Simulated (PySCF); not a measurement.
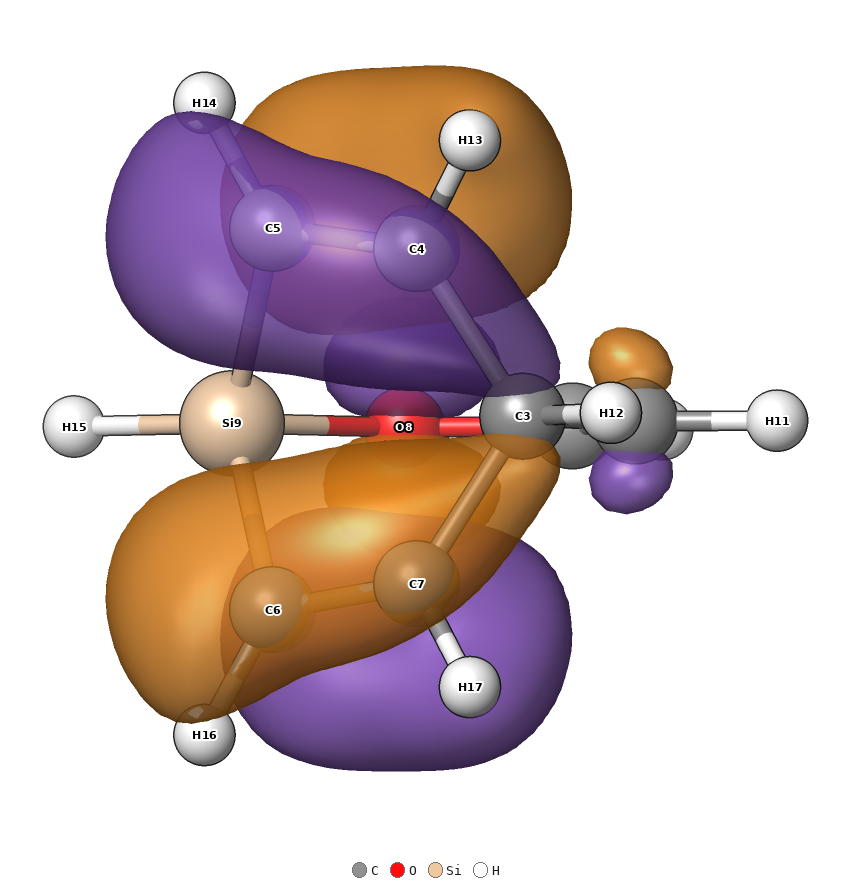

Figure 1: C7H8OSi. The HOMO−1 at ±0.08 Å⁻³ᐟ² (orange and purple are the two phases), seen at a tilt.

Geometry: PBE0-D3(BJ)/def2-SVP.

Theory: PySCF 2.14.0, Gaussian-basis quantum chemistry of an isolated molecule with PySCF, energy and nuclear gradient, functional PBE0.

```xyz
17

C    -0.7445   -1.7826    0.0000
C    -1.5030   -0.6703    0.0000
C    -0.9528    0.7557    0.0000
C    -0.1671    0.9682    1.2843
C     1.0785    0.4967    1.4618
C     1.0785    0.4967   -1.4618
C    -0.1671    0.9682   -1.2843
O     0.5957   -1.8584    0.0000
Si    1.6324   -0.4990    0.0000
H    -1.2190   -2.7702    0.0000
H    -2.5860   -0.8094    0.0000
H    -1.8093    1.4430    0.0000
H    -0.7068    1.4732    2.0960
H     1.5848    0.6225    2.4230
H     3.0078   -1.0540    0.0000
H     1.5848    0.6225   -2.4230
H    -0.7068    1.4732   -2.0960
```

**What is the character of this orbital?**

It lies mainly on C4 (about 20 %), C7 (about 20 %), C5 (about 20 %) and C6 (about 20 %). Its energy is −7.61 eV.

Cost: the PySCF run behind this (17 atoms in its input) needed 24 s of wall time on 8 threads of Intel Xeon Platinum 8488C (Sapphire Rapids). The host was shared with other jobs, which can slow a run.
